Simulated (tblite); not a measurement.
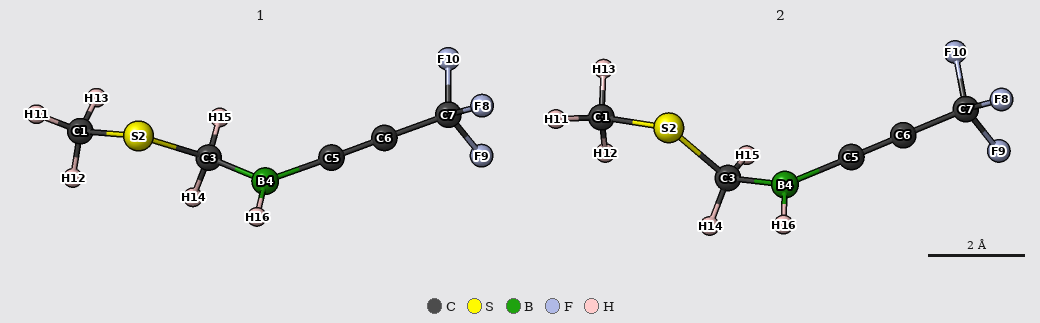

Two geometries of C$_{5}$H$_{6}$BF$_{3}$S, drawn at one scale. One is the start of a relaxation, the other its converged end. Style: ball-and-stick. Shown at a tilt.

Level of theory: GFN2-xTB geometry optimisation, gas phase in tblite 0.8.0. 

> Which geometry has the lower energy?

Structure 1 is the relaxed one. The largest move after the best rigid fit is that of H15, 0.86 Å. Largest moves by element: H 0.86 Å, C 0.43 Å, S 0.36 Å, F 0.31 Å, B 0.17 Å. Near-neighbour distances that change, for instance: C7–F9 1.397 → 1.344 Å, B4–C5 1.557 → 1.507 Å, C1–H13 1.136 → 1.086 Å, C7–F10 1.387 → 1.344 Å. Bond angles that change, for instance: C1–S2–C3 109.9° → 98.8°, S2–C3–H14 111.7° → 105.0°, B4–C3–H15 108.7° → 115.1°. Groups turn about C1–S2 by about 50°, C3–B4 by about 30°. The energy falls by 61.7 kJ/mol in 129 geometry steps.

Time and hardware: the GFN2-xTB geometry optimisation behind this (16 atoms in its input) needed 1.6 s of wall time on one thread of Arm Neoverse N1, with a peak memory of 0.18 GiB. The host was shared with other jobs, which can slow a run.
